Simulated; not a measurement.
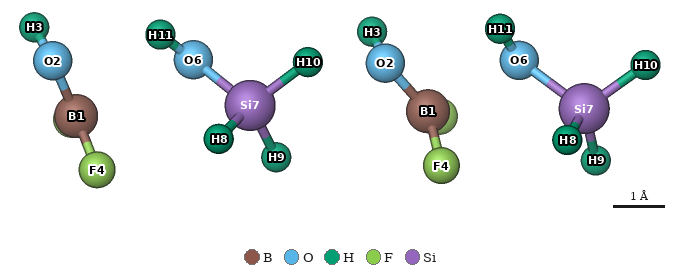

Two geometries of BSiH$_{5}$O$_{2}$F$_{2}$, drawn at one scale. One is the start of a relaxation, the other its converged end. A ball-and-stick model, seen at a tilt.

Level of theory: RKS PBE-D4/def2-SVP. Settings: no spin polarisation; force threshold 0.03 eV/Å; at most 50 steps.

Q: Which of the two is the end point?

A: The right one is the relaxed one. The run was meant to prepare an end point of a later path (reaction) calculation, from a guessed geometry; whether the relaxed structure still is that end point isn't judged here. Over 11 geometry steps the energy falls by 0.054 eV. Largest force component: 0.56 eV/Å at the start, 0.025 eV/Å at the end. An F atom moves most after the best rigid fit: 0.56 Å. By element the largest moves are F 0.56 Å, H 0.44 Å, O 0.37 Å, B 0.26 Å, Si 0.14 Å. Some distances before and after: B–O 2.606 → 2.138 Å, O–Si 1.693 → 1.712 Å, B–F 1.331 → 1.349 Å, H–O 0.989 → 0.976 Å. Among the angles between lasting bonds that change: O–Si–H 111.1° → 108.9°.

Limits of the set-up: the start holds two separate molecules, 2.2 Å apart at their closest, whose relative position is a soft coordinate.

Run time: a run of the PBE-D4/def2-SVP relaxation behind this (11 atoms in its input) took 21 s of wall time on 4 threads of Intel Xeon Platinum 8259CL (Skylake/Cascade Lake), with a peak memory of 0.17 GiB. The host was shared with other jobs. The program was a development build.
